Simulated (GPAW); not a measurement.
**Work function of O/Hf(0001) at several levels**

How far do functional and basis move the work function of O/Hf(0001)?

Method: GPAW, PAW setups; slab in vacuum, relaxation, in the first sound run; inputs show where later runs differ, in GPAW 26.7.0.

### Step 1. The structure

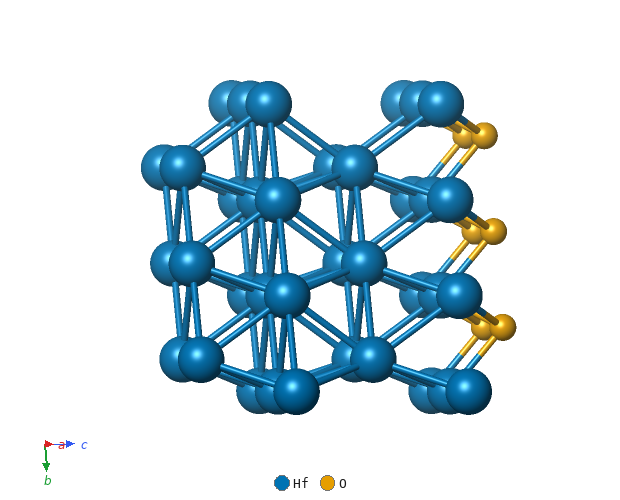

The cell as given, from the side, with the c axis across the page (hafnium blue, oxygen orange). 2×3×1 cells are drawn. Some periodic images of atoms are drawn too.

The cell holds 5 atoms: 4 Hf and 1 O. Its edges and angles: a = 3.200 Å, b = 3.200 Å, c = 23.141 Å, α = 90.0°, β = 90.0°, γ = 60.0°. Vacuum lies along c.

### Step 2. Relaxing the atoms

The atoms are relaxed first, since the surface dipole, and with it the work function, follows the positions of the outer layers. The lowest 2 atoms are held at bulk positions and keep their forces.

run.py

```python
import json
import numpy as np
from ase import Atoms
from ase.constraints import FixAtoms
from ase.optimize import BFGS
from gpaw import GPAW, PW

slab = Atoms(
    ['Hf', 'Hf', 'Hf', 'Hf', 'O'],
    positions=[
        [3.20000, 1.84752, 7.00000],
        [0.00000, 0.00000, 9.53120],
        [3.20000, 1.84752, 12.06240],
        [0.00000, 0.00000, 14.59360],
        [1.60000, 0.92376, 16.14110]],
    cell=[[3.2, 0.0, 0.0], [1.6, 2.77128, 0.0], [0.0, 0.0, 23.1411]],
    pbc=[True, True, False])

slab.calc = GPAW(mode=PW(500), xc='PBE', kpts={'size': (11, 11, 1), 'gamma': True},
                 occupations={'name': 'fermi-dirac', 'width': 0.1}, nbands='160%',
                 convergence={'density': 1e-05}, maxiter=200,
                 poissonsolver={'dipolelayer': 'xy'},
                 symmetry={'tolerance': 1e-3, 'extra_ids': [1, 1, 0, 0, 0]}, txt='slab.txt')
result = {}
slab.set_constraint(FixAtoms([0, 1]))
path = []
opt = BFGS(slab, maxstep=0.2)
opt.attach(lambda: path.append((slab.get_potential_energy(), slab.positions.tolist(), slab.get_forces().tolist())))
result['relaxed'] = bool(opt.run(fmax=0.03, steps=40))
result['path'] = path
energy = slab.get_potential_energy()
fermi = slab.calc.get_fermi_level()
v = slab.calc.get_electrostatic_potential().mean((0, 1)) - fermi
n = slab.calc.get_pseudo_density().mean((0, 1))
L = slab.cell[2, 2]
z = np.arange(len(v)) * L / len(v)
low, high = slab.positions[:, 2].min(), slab.positions[:, 2].max()
below, above = np.interp([low - 4.8, high + 4.8], z, v)
slopes = [np.interp(x, z, np.gradient(v, z)) for x in (low - 4.8, high + 4.8)]
eps = np.array([[slab.calc.get_eigenvalues(k, s) for k in range(len(slab.calc.get_ibz_k_points()))]
                for s in range(slab.calc.get_number_of_spins())]) - fermi
top, bottom = eps[eps < 0].max(), eps[eps > 0].min()
dipole = slab.get_dipole_moment()[2]
print(f'energy {energy:.4f} eV, Fermi level {fermi:.4f} eV, dipole {dipole:.5f} e A')
print(f'potential 4.8 A off the faces, from the Fermi level: lower {below:.4f} eV, upper {above:.4f} eV')
print(f'slope of the potential there: lower {slopes[0]:.5f}, upper {slopes[1]:.5f} eV/A')
print(f'nearest levels on the mesh: {top:.4f} and {bottom:.4f} eV')
print('magnetic moment', round(slab.get_magnetic_moment(), 3))
result.update(energy=energy, fermi=fermi, dipole=dipole, below=below, above=above, slopes=slopes, edges=[top, bottom],
              z=z.tolist(), v=v.tolist(), n=n.tolist(), positions=slab.positions.tolist(),
              forces=slab.get_forces(apply_constraint=False).tolist(), moments=slab.get_magnetic_moments().tolist())
json.dump(result, open('result.json', 'w'))
```

On the command line:

```sh
$ OMP_NUM_THREADS=1 OPENBLAS_NUM_THREADS=1 python run.py
```

Output:

```text
Step          Energy          fmax
BFGS:    0      -36.345839        5.870583
BFGS:    1      -37.225663        4.879543
BFGS:    2      -38.334967        0.871414
BFGS:    3      -38.356891        0.632297
BFGS:    4      -38.367859        0.536746
BFGS:    5      -38.399627        0.117318
BFGS:    6      -38.400065        0.062374
BFGS:    7      -38.400237        0.063516
BFGS:    8      -38.401765        0.131343
BFGS:    9      -38.402920        0.132099
BFGS:   10      -38.404281        0.082277
BFGS:   11      -38.404863        0.035658
BFGS:   12      -38.405763        0.045269
BFGS:   13      -38.406611        0.061238
BFGS:   14      -38.406764        0.011519
energy -38.3109 eV, Fermi level 2.2768 eV, dipole -0.00420 e A
potential 4.8 A off the faces, from the Fermi level: lower 4.4118 eV, upper 4.4820 eV
slope of the potential there: lower -0.00423, upper 0.00037 eV/A
nearest levels on the mesh: -0.0101 and 0.0038 eV
magnetic moment 0.0
```

The job ended after 27 min (1 thread of Arm Neoverse V2, shared host; peak memory 0.27 GiB).

Step by step:

| step | energy less that of the first step (eV) | largest force (eV/Å) |
| --- | --- | --- |
| 1 | 0.0000 | 5.8706 |
| 2 | -0.8784 | 4.8795 |
| 3 | -1.9882 | 0.8714 |
| 4 | -2.0108 | 0.6323 |
| 5 | -2.0217 | 0.5367 |
| 6 | -2.0532 | 0.1173 |
| 7 | -2.0536 | 0.0624 |
| 8 | -2.0538 | 0.0635 |
| 9 | -2.0553 | 0.1313 |
| 10 | -2.0565 | 0.1321 |
| 11 | -2.0580 | 0.0823 |
| 12 | -2.0587 | 0.0357 |
| 13 | -2.0597 | 0.0453 |
| 14 | -2.0608 | 0.0612 |
| 15 | -2.0609 | 0.0115 |

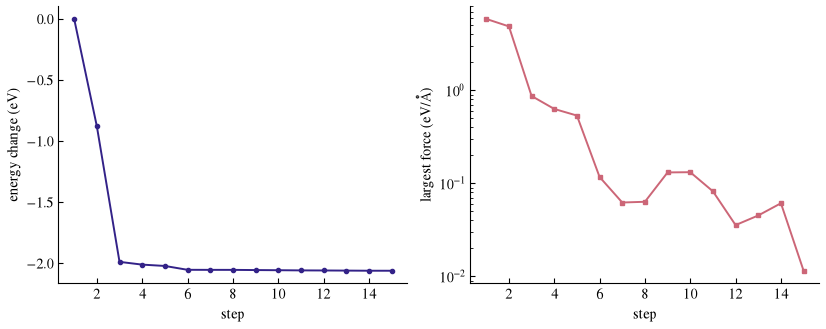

Energy and largest force along the relaxation.

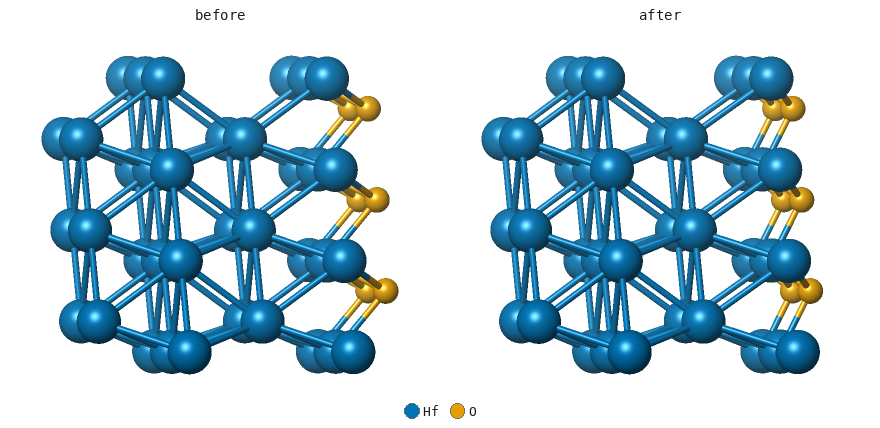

Before and after, at one scale.

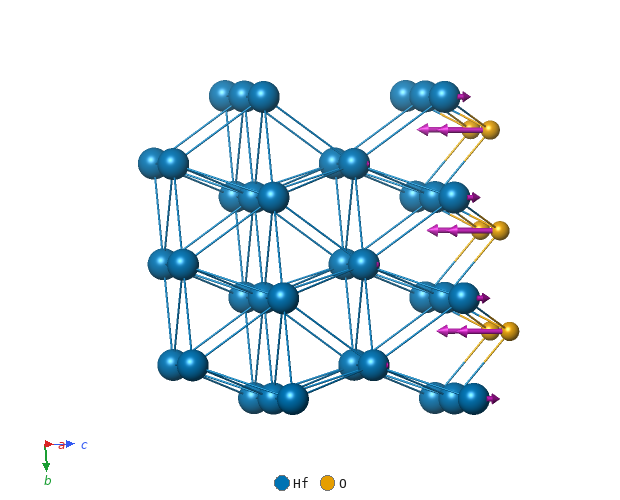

Displacements in the relaxation, exaggerated; the longest in the cell stands for 0.48 Å. 2×3×1 cells are drawn. Some periodic images of atoms are drawn too.

The atoms that moved most (Å):

| atom | dx | dy | dz | length |
| --- | --- | --- | --- | --- |
| O5 | 0.000 | 0.000 | -0.477 | 0.477 |
| Hf4 | 0.000 | 0.000 | 0.139 | 0.139 |
| Hf3 | 0.000 | 0.000 | 0.030 | 0.030 |

The relaxed structure:

```
Hf O
1.0
     3.20000    0.00000    0.00000
     1.60000    2.77128    0.00000
     0.00000    0.00000   23.14110
Hf O
4 1
Direct
  0.66667 0.66667 0.30249
  0.00000 0.00000 0.41187
  0.66667 0.66667 0.52254
  0.00000 0.00000 0.63663
  0.33333 0.33333 0.67691
```

Numbers from this step:

```
dipole along the normal                    : -0.004202 e·Å
levels nearest the Fermi level on the mesh : -0.01008, 0.003822 eV from the Fermi level
upper work function                        : 4.482 eV
lower work function                        : 4.412 eV
```

The electrostatic potential energy of an electron (without an applied field's), less the Fermi level, planar mean oscillates, so the rows of the table below give means over windows of 2.5 Å about each position, cut where the curve ends. Its maxima inside the range that stand out by 2 % of the span (Å: eV): 8.3: -0.392, 10.8: -0.473, 13.4: 0.436. Its minima: 7.0: -22.7, 9.5: -22.6, 12.1: -22.3, 14.8: -23.4.

Electrostatic potential energy of an electron (without an applied field's), less the Fermi level, planar mean against z; means over each step:

| z (Å) | electrostatic potential energy of an electron (without an applied field's), less the Fermi level, planar mean (eV) |
| --- | --- |
| 0.0 | 4.42 |
| 2.5 | 4.40 |
| 5.0 | 2.37 |
| 7.5 | -9.96 |
| 10.0 | -9.84 |
| 12.5 | -9.43 |
| 15.0 | -12.8 |
| 17.5 | 4.09 |
| 20.0 | 4.48 |
| 22.5 | 4.48 |

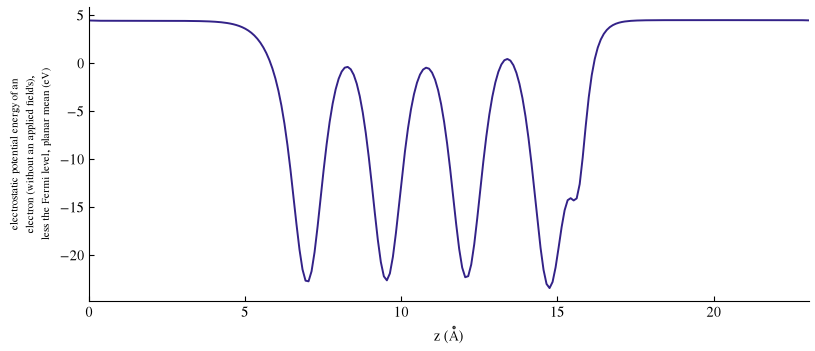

Electrostatic potential energy of an electron (without an applied field's), less the Fermi level, planar mean, plotted against z.

The pseudo valence density, planar mean oscillates, so the rows of the table below give means over windows of 2.7 Å about each position, cut where the curve ends. Its maxima inside the range that stand out by 2 % of the span (Å: e/Å³): 6.9: 1.17, 9.4: 1.15, 12.1: 1.16, 14.8: 1.18, 15.6: 0.943. Its minima: 8.3: 0.193, 10.8: 0.182, 13.5: 0.183, 15.2: 0.887.

The pseudo valence density, planar mean by z; means over each step:

| z (Å) | pseudo valence density, planar mean (e/Å³) |
| --- | --- |
| 1.35 | 2.2e-5 |
| 4.05 | 0.00801 |
| 6.75 | 0.481 |
| 9.45 | 0.512 |
| 12.15 | 0.509 |
| 14.85 | 0.714 |
| 17.55 | 0.0311 |
| 20.25 | 4.2e-6 |

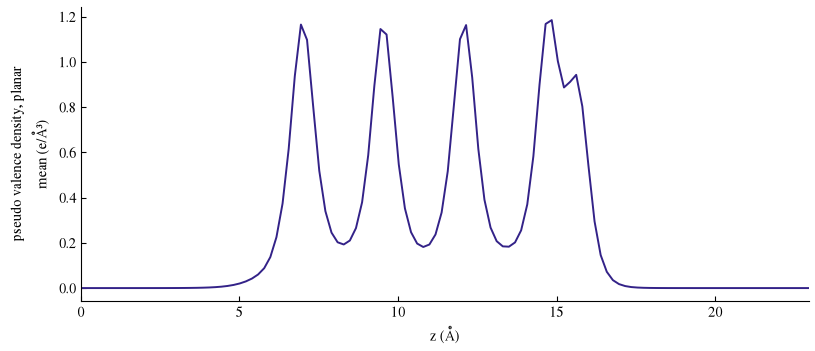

Pseudo valence density, planar mean, plotted against z.

The relaxation lowered the energy of the cell by 2.06 eV (energies extrapolated to zero smearing; the optimiser's log prints free energies). The largest force left on a free atom is 0.012 eV/Å.

### Step 3. Plane waves, PBE

The work function is the vacuum plateau of the electrostatic potential less the Fermi level; a dipole layer lets the two faces have plateaus of their own.

This step: GPAW, PAW setups; slab in vacuum (GPAW 26.7.0).

Edit run.py of step 2 so:

```diff
@@ -3,4 +3,2 @@
 from ase import Atoms
-from ase.constraints import FixAtoms
-from ase.optimize import BFGS
 from gpaw import GPAW, PW
@@ -12,5 +10,5 @@
         [0.00000, 0.00000, 9.53120],
-        [3.20000, 1.84752, 12.06240],
-        [0.00000, 0.00000, 14.59360],
-        [1.60000, 0.92376, 16.14110]],
+        [3.20000, 1.84752, 12.09206],
+        [-0.00000, 0.00000, 14.73237],
+        [1.60000, 0.92376, 15.66448]],
     cell=[[3.2, 0.0, 0.0], [1.6, 2.77128, 0.0], [0.0, 0.0, 23.1411]],
@@ -22,10 +20,4 @@
                  poissonsolver={'dipolelayer': 'xy'},
-                 symmetry={'tolerance': 1e-3, 'extra_ids': [1, 1, 0, 0, 0]}, txt='slab.txt')
+                 symmetry={'tolerance': 1e-3}, txt='slab.txt')
 result = {}
-slab.set_constraint(FixAtoms([0, 1]))
-path = []
-opt = BFGS(slab, maxstep=0.2)
-opt.attach(lambda: path.append((slab.get_potential_energy(), slab.positions.tolist(), slab.get_forces().tolist())))
-result['relaxed'] = bool(opt.run(fmax=0.03, steps=40))
-result['path'] = path
 energy = slab.get_potential_energy()
```

Output:

```text
energy -38.3109 eV, Fermi level 2.2767 eV, dipole -0.00424 e A
potential 4.8 A off the faces, from the Fermi level: lower 4.4118 eV, upper 4.4823 eV
slope of the potential there: lower -0.00423, upper 0.00036 eV/A
nearest levels on the mesh: -0.0101 and 0.0038 eV
magnetic moment 0.0
```

It took 2 min on 1 thread; peak memory 0.27 GiB.

This step gave:

| Property | Result |
| --- | --- |
| dipole along the normal | -0.004239 e·Å |
| levels nearest the Fermi level on the mesh | -0.01011, 0.003793 eV from the Fermi level |

The electrostatic potential energy of an electron (without an applied field's), less the Fermi level, planar mean oscillates, so the rows of the table below give means over windows of 2 Å about each position, cut where the curve ends. Its maxima inside the range that stand out by 2 % of the span (Å: eV): 8.3: -0.392, 10.8: -0.473, 13.4: 0.436. Its minima: 7.0: -22.7, 9.5: -22.6, 12.1: -22.3, 14.8: -23.4.

Table of electrostatic potential energy of an electron (without an applied field's), less the Fermi level, planar mean by z; means over each step:

| z (Å) | electrostatic potential energy of an electron (without an applied field's), less the Fermi level, planar mean (eV) |
| --- | --- |
| 0 | 4.42 |
| 2 | 4.41 |
| 4 | 4.23 |
| 6 | -5.42 |
| 8 | -7.60 |
| 10 | -11.1 |
| 12 | -11.9 |
| 14 | -9.36 |
| 16 | -5.55 |
| 18 | 4.44 |
| 20 | 4.48 |
| 22 | 4.48 |

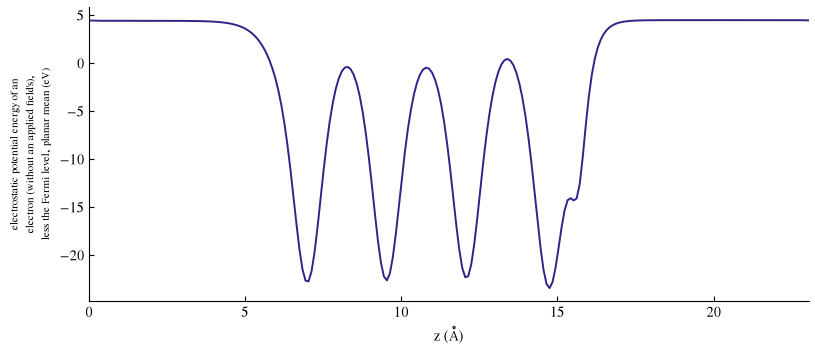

Electrostatic potential energy of an electron (without an applied field's), less the Fermi level, planar mean, plotted against z.

The pseudo valence density, planar mean oscillates, so the rows of the table below give means over windows of 2.7 Å about each position, cut where the curve ends. Its maxima inside the range that stand out by 2 % of the span (Å: e/Å³): 6.9: 1.17, 9.4: 1.15, 12.1: 1.16, 14.8: 1.18, 15.6: 0.943. Its minima: 8.3: 0.193, 10.8: 0.182, 13.5: 0.183, 15.2: 0.887.

Table of pseudo valence density, planar mean by z; means over each step:

| z (Å) | pseudo valence density, planar mean (e/Å³) |
| --- | --- |
| 1.35 | 2.2e-5 |
| 4.05 | 0.00801 |
| 6.75 | 0.481 |
| 9.45 | 0.512 |
| 12.15 | 0.509 |
| 14.85 | 0.714 |
| 17.55 | 0.0311 |
| 20.25 | 4.2e-6 |

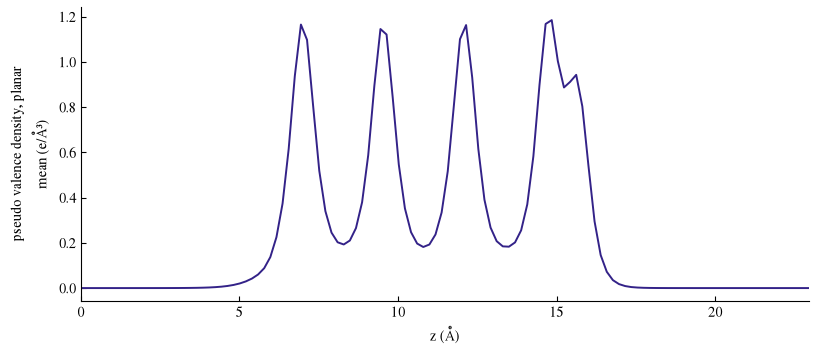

Pseudo valence density, planar mean, plotted against z.

Force by atom:

| atom | x (eV/Å) | y (eV/Å) | z (eV/Å) | size |
| --- | --- | --- | --- | --- |
| Hf1 | 0.000 | 0.000 | 0.557 | 0.557 |
| Hf2 | 0.000 | 0.000 | -0.602 | 0.602 |
| Hf3 | 0.000 | 0.000 | -0.005 | 0.005 |
| Hf4 | 0.000 | 0.000 | -0.011 | 0.011 |
| O5 | 0.000 | 0.000 | 0.009 | 0.009 |

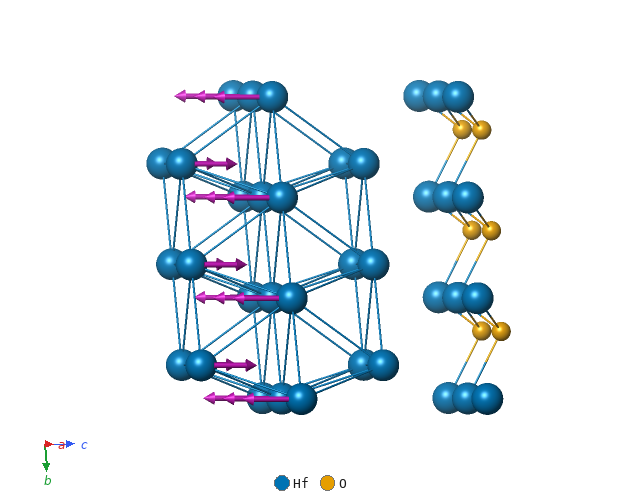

Force as arrows, the longest 0.602 eV/Å. Bonds to atoms that aren't drawn are left out. 2×3×1 cells are drawn. Some periodic images of atoms are drawn too.

The potential is flat to 0.004 eV/Å where it is read, so the vacuum is wide enough.

### Step 4. Self-consistent run: xc = "vdW-DF2"

The same geometry under vdW-DF2, to see how far the functional moves the levels against the vacuum (the van der Waals functionals take revPBE setups).

Edit run.py of step 3 so:

```diff
@@ -16,3 +16,3 @@
 
-slab.calc = GPAW(mode=PW(500), xc='PBE', kpts={'size': (11, 11, 1), 'gamma': True},
+slab.calc = GPAW(mode=PW(500), xc='vdW-DF2', kpts={'size': (11, 11, 1), 'gamma': True},
                  occupations={'name': 'fermi-dirac', 'width': 0.1}, nbands='160%',
```

Output:

```text
energy -628.6659 eV, Fermi level 2.1449 eV, dipole -0.01375 e A
potential 4.8 A off the faces, from the Fermi level: lower 4.6803 eV, upper 4.9464 eV
slope of the potential there: lower -0.00711, upper 0.00050 eV/A
nearest levels on the mesh: -0.0290 and 0.0496 eV
magnetic moment 0.0
```

Run time: 2.4 min. Hardware: 1 thread; peak memory 0.46 GiB.

Numbers from this step:

```
dipole along the normal                    : -0.01375 e·Å
levels nearest the Fermi level on the mesh : -0.02903, 0.04958 eV from the Fermi level
upper work function                        : 4.946 eV
lower work function                        : 4.680 eV
```

The electrostatic potential energy of an electron (without an applied field's), less the Fermi level, planar mean oscillates, so the rows of the table below give means over windows of 1 Å about each position, cut where the curve ends. Its maxima inside the range that stand out by 2 % of the span (Å: eV): 8.3: -0.613, 10.8: -0.684, 13.4: 0.226. Its minima: 7.0: -22.9, 9.5: -22.8, 12.1: -22.4, 14.8: -23.7.

Table of electrostatic potential energy of an electron (without an applied field's), less the Fermi level, planar mean by z; means over each step:

| z (Å) | electrostatic potential energy of an electron (without an applied field's), less the Fermi level, planar mean (eV) |
| --- | --- |
| 0 | 4.73 |
| 1 | 4.68 |
| 2 | 4.68 |
| 3 | 4.66 |
| 4 | 4.53 |
| 5 | 3.58 |
| 6 | -2.98 |
| 7 | -18.7 |
| 8 | -3.54 |
| 9 | -11.6 |
| 10 | -13.0 |
| 11 | -2.78 |
| 12 | -18.0 |
| 13 | -4.11 |
| 14 | -7.73 |
| 15 | -19.2 |
| 16 | -4.82 |
| 17 | 4.50 |
| 18 | 4.93 |
| 19 | 4.94 |
| 20 | 4.95 |
| 21 | 4.95 |
| 22 | 4.95 |
| 23 | 4.92 |

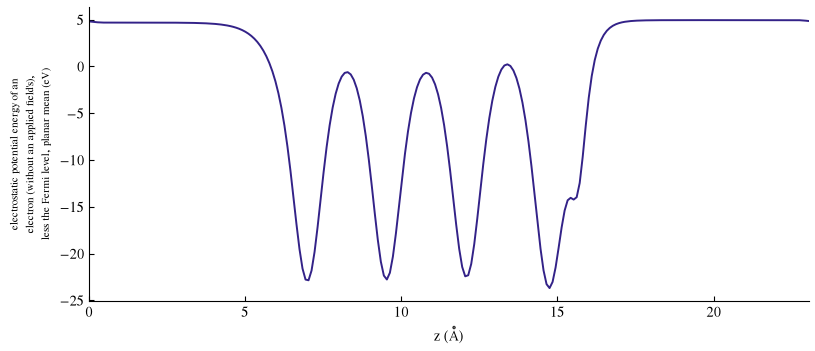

Electrostatic potential energy of an electron (without an applied field's), less the Fermi level, planar mean, plotted against z.

The pseudo valence density, planar mean oscillates, so the rows of the table below give means over windows of 2.7 Å about each position, cut where the curve ends. Its maxima inside the range that stand out by 2 % of the span (Å: e/Å³): 6.9: 1.16, 9.4: 1.15, 12.1: 1.16, 14.8: 1.18, 15.6: 0.949. Its minima: 8.3: 0.190, 10.8: 0.179, 13.5: 0.182, 15.2: 0.885.

The pseudo valence density, planar mean by z; means over each step:

| z (Å) | pseudo valence density, planar mean (e/Å³) |
| --- | --- |
| 1.35 | 3.7e-5 |
| 4.05 | 0.00824 |
| 6.75 | 0.481 |
| 9.45 | 0.512 |
| 12.15 | 0.509 |
| 14.85 | 0.713 |
| 17.55 | 0.0315 |
| 20.25 | 7.4e-6 |

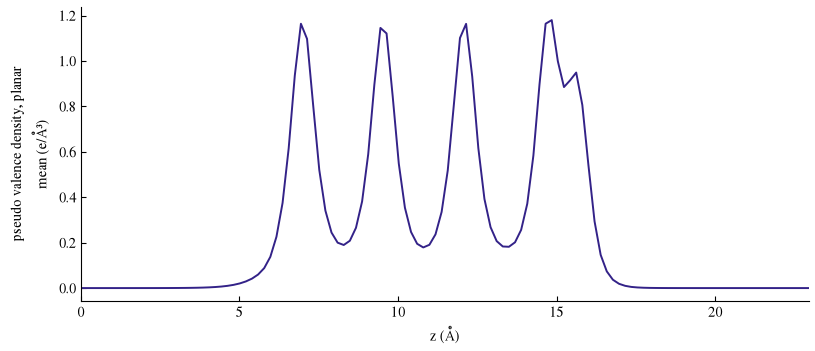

Pseudo valence density, planar mean, plotted against z.

Force by atom:

| atom | x (eV/Å) | y (eV/Å) | z (eV/Å) | size |
| --- | --- | --- | --- | --- |
| Hf1 | 0.000 | 0.000 | 0.223 | 0.223 |
| Hf2 | 0.000 | 0.000 | -0.619 | 0.619 |
| Hf3 | 0.000 | 0.000 | 0.021 | 0.021 |
| Hf4 | 0.000 | 0.000 | 0.005 | 0.005 |
| O5 | 0.000 | 0.000 | 0.770 | 0.770 |

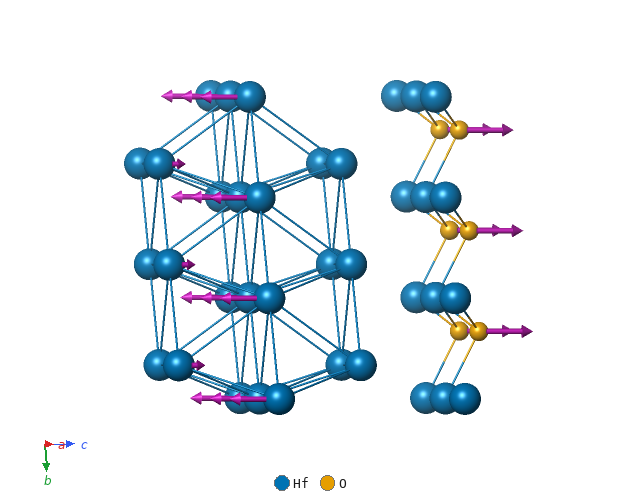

Force as arrows, the longest 0.770 eV/Å. Bonds to atoms that aren't drawn are left out. 2×3×1 cells are drawn. Some periodic images of atoms are drawn too.

The upper face's work function is 4.946 eV, against 4.482 eV in the first plane-wave PBE run at this geometry.

(Part 1 of 2 ends here.)

[Logs are printed without paths, hosts, clocks, repeated set-up lines and the standing remarks that a program may print on its own settings, such as how far it seeks lower states.]

[Hosts, paths, dates, database ids (printed as entryN), source tags and the programs' standing remarks are cut or masked in the printed files.]
